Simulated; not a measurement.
# Calculations on SiH₄OCl

**1. Relaxation**

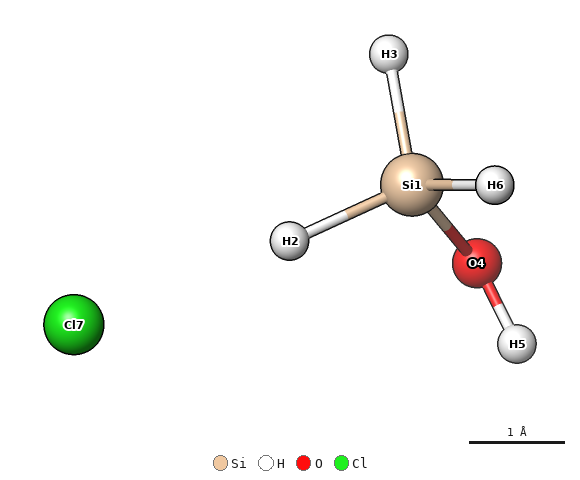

This is the input geometry for a relaxation of SiH4OCl (multiplicity 2). Style: ball-and-stick. Shown at a tilt.

The run was meant to prepare an end point of a later path (reaction) calculation, from a guessed geometry; whether the relaxed structure still is that end point isn't judged here.

These are results of UKS B3LYP/def2-mTZVP, not measurements.

Input file:
```yaml
crystal:
  periodic: [false, false, false]
  atoms:
    - { symbol: Si, position_ang: [-0.018999, -0.017915, -0.079715] }
    - { symbol: H, position_ang: [-0.047857, 0.023886, 1.394014] }
    - { symbol: H, position_ang: [1.386689, 0.057826, -0.523468] }
    - { symbol: O, position_ang: [-0.792264, 1.290649, -0.741665] }
    - { symbol: H, position_ang: [-1.757583, 1.303077, -0.736616] }
    - { symbol: H, position_ang: [-0.647119, -1.297936, -0.490344] }
    - { symbol: Cl, position_ang: [0.025833, -0.039987, 3.954193] }
magnetization:
  spin_polarized: true
  initial_magnetization: 1
basis:
  gaussian: { orbitals: def2-mTZVP }
hamiltonian:
  xc: b3lyp
relax:
  f_tol: 0.03
  max_steps: 50
```

Launched with:
```bash
dft run input.yaml --threads 2 --pin off --max-ram 3072MiB --backend cpu --events-out ev --progress --plain --runs-dir out
```

Where does the relaxation end?

Answer. Over 8 geometry steps the energy falls by 5.56 kcal/mol. The largest force component goes from 0.67 to 0.026 eV/Å. The largest move after the best rigid fit is that of Cl7, 0.69 Å. Largest moves by element: Cl 0.69 Å, H 0.20 Å, O 0.09 Å, Si 0.06 Å. Among the contacts that change: H2–Cl7 2.562 → 1.712 Å, Si1–H2 1.475 → 1.607 Å, Si1–O4 1.658 → 1.647 Å. Among the angles between lasting bonds that change: H2–Si1–H6 107.0° → 105.0°, H3–Si1–H6 111.4° → 113.4°.

Step by step:

| step | E − E(0), kcal/mol | largest force component, eV/Å |
| --- | --- | --- |
| 0 | 0.00 | 0.6693 |
| 1 | -0.69 | 0.4534 |
| 2 | -2.52 | 0.3554 |
| 3 | -4.23 | 0.3494 |
| 4 | -5.35 | 0.3348 |
| 5 | -5.51 | 0.1212 |
| 6 | -5.54 | 0.0930 |
| 7 | -5.55 | 0.0429 |
| 8 | -5.56 | 0.0260 |

The structure at the end:

```xyz
7

Si    0.0056   -0.0366   -0.0339
H    -0.0014    0.0177    1.5726
H     1.4089    0.0573   -0.4738
O    -0.7898    1.2656   -0.6533
H    -1.7464    1.3236   -0.5408
H    -0.6326   -1.3293   -0.3760
Cl   -0.0956    0.0212    3.2816
```

The end point in the same view:

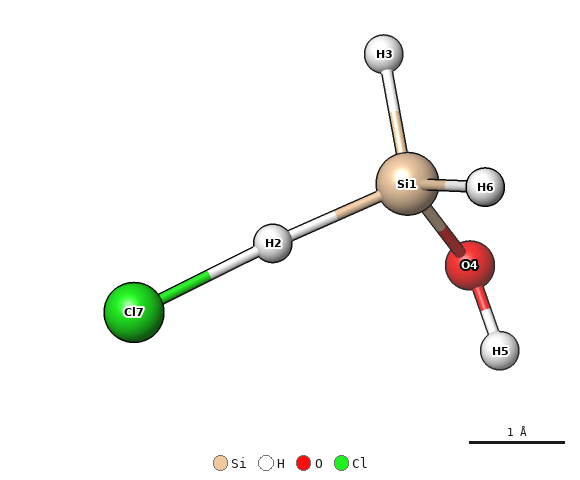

Limits of the set-up: the start holds two separate molecules, 2.6 Å apart at their closest, whose relative position is a soft coordinate and is computed without a dispersion correction.

**2. Relaxation**

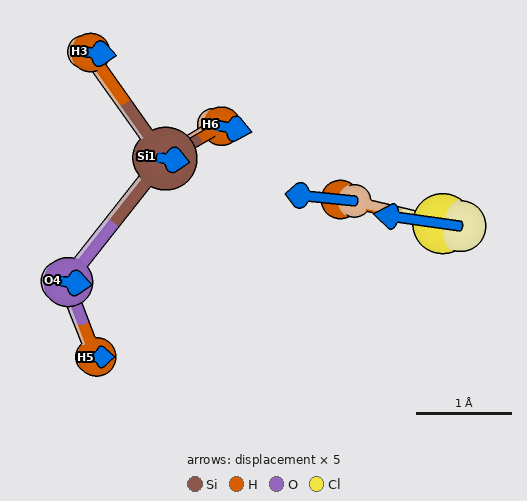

This is a relaxation of SiH4OCl (multiplicity 2). The starting structure is drawn faded, the final one solid; blue arrows show the displacements, magnified 5 times. The two geometries are superimposed by the best rigid fit.

A ball-and-stick model, seen from a free direction.

The run was meant to prepare an end point of a later path (reaction) calculation, from a guessed geometry; whether the relaxed structure still is that end point isn't judged here.

All numbers below come from an electronic-structure code, UKS B3LYP/def2-mTZVP. Set-up: collinear spin; force threshold 0.03 eV/Å; at most 50 steps.

Describe the change and its energy.

Answer. The energy falls by 0.46 kcal/mol in 5 accepted moves (6 points after the start). The largest force component goes from 0.66 to 0.026 eV/Å. The line search rejected the trial step at point 4 of the run, counted from 0. The largest moves after the best rigid fit, 0.22 Å, are those of H and Cl atoms. By element the largest moves are Cl 0.22 Å, H 0.22 Å, Si 0.09 Å, O 0.09 Å. Near-neighbour distances that change, for instance: Cl–H 1.346 → 1.340 Å.

Limits of the set-up: the start holds two separate molecules, 2.7 Å apart at their closest, whose relative position is a soft coordinate and is computed without a dispersion correction.

**3. Path**

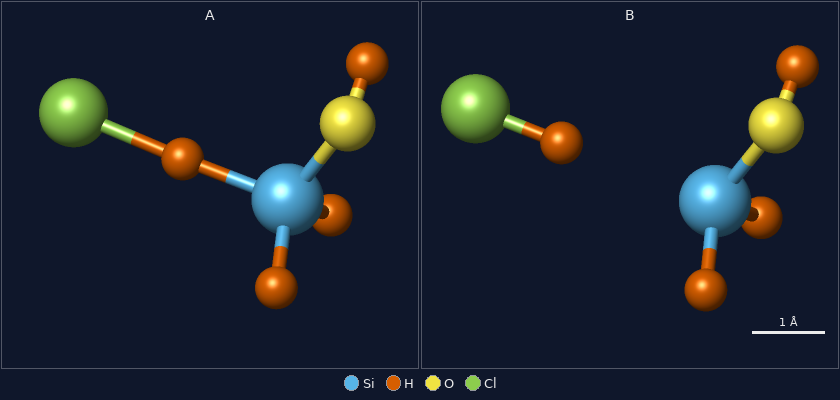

The two relaxed end points of a path for SiH$_{4}$OCl (multiplicity 2). The picture is a ball-and-stick view, seen at a tilt.

These are results of UKS B3LYP/def2-mTZVP, not measurements.

Run with 7 movable images; climbing image; force threshold 0.05 eV/Å; iteration limit 60.

Start:
```xyz
7

Si    0.0064   -0.0368   -0.0333
H    -0.0033    0.0186    1.5732
H     1.4104    0.0572   -0.4710
O    -0.7884    1.2647   -0.6548
H    -1.7452    1.3226   -0.5439
H    -0.6310   -1.3299   -0.3756
Cl   -0.1002    0.0231    3.2820
```

End:
```xyz
7

Si   -0.0018   -0.0260   -0.1781
H    -0.0003    0.0043    2.1761
H     1.3953    0.0656   -0.6616
O    -0.7990    1.2833   -0.8091
H    -1.7587    1.3229   -0.7117
H    -0.6474   -1.3157   -0.5541
Cl   -0.0394   -0.0148    3.5149
```

Question: What barrier does the band find between them, and by what path?

Answer: The highest point, image 4, lies 0.039 eV above the start and 0.008 eV above the end; the end is at +0.031 eV relative to the start. Breaking: Si1–H2 (1.61 → 1.93 at the top → 2.35 Å). The band is converged. At the top, the vibrational analysis gives one imaginary mode (156i cm⁻¹), as a transition state must have.

Energies of the converged images:

```
image  path (Å)  E (eV)
    0      0.00   0.000
    1      0.11   0.001
    2      0.22   0.014
    3      0.32   0.033
    4      0.43   0.039
    5      0.55   0.038
    6      0.67   0.034
    7      0.79   0.032
    8      0.91   0.031
```

The geometry at the top of the path:

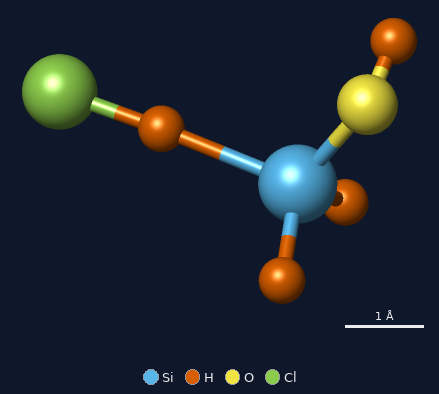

The run took 2.7 min on 2 threads of Intel(R) Xeon(R) Platinum 8259CL CPU @ 2.50GHz (Skylake/Cascade Lake), on a shared host, peak memory 0.22 GiB.
